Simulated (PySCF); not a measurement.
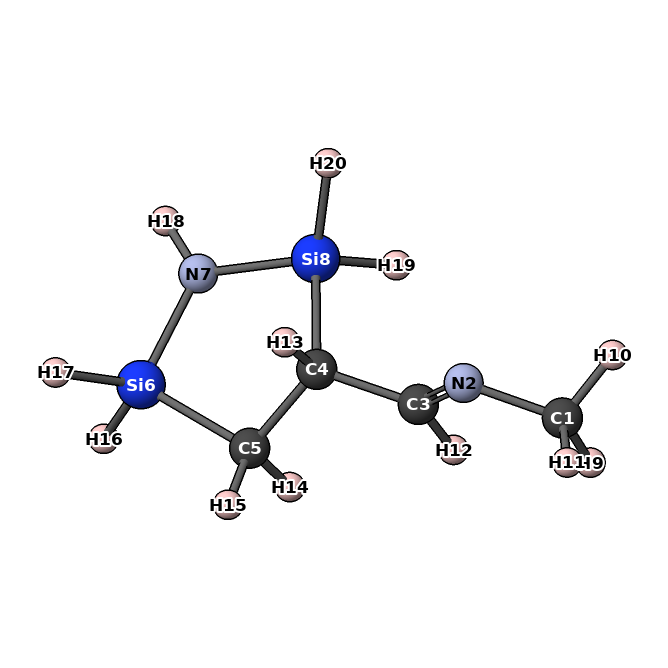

The questions are on isotropic NMR shieldings of the C atoms. The computed structure is the end point of a PBE0-D3(BJ)/def2-SVP optimisation. No frequency run is at hand to confirm it as a minimum. Properties computed with GIAO PBE0/pcSseg-1 NMR shielding, non-relativistic, IEF-PCM methanol (PySCF 2.14.0).

List the isotropic NMR shieldings of the C atoms.

```csv
atom,σ (ppm)
C1,134.5
C3,8.5
C4,151.0
C5,173.8
```

Cost: the PBE0/pcSseg-1 NMR shielding run behind this (20 atoms in its input) took 73 s on one thread of Arm Neoverse N1, with a peak memory of 1.2 GiB. The host was shared, so the time is rough.
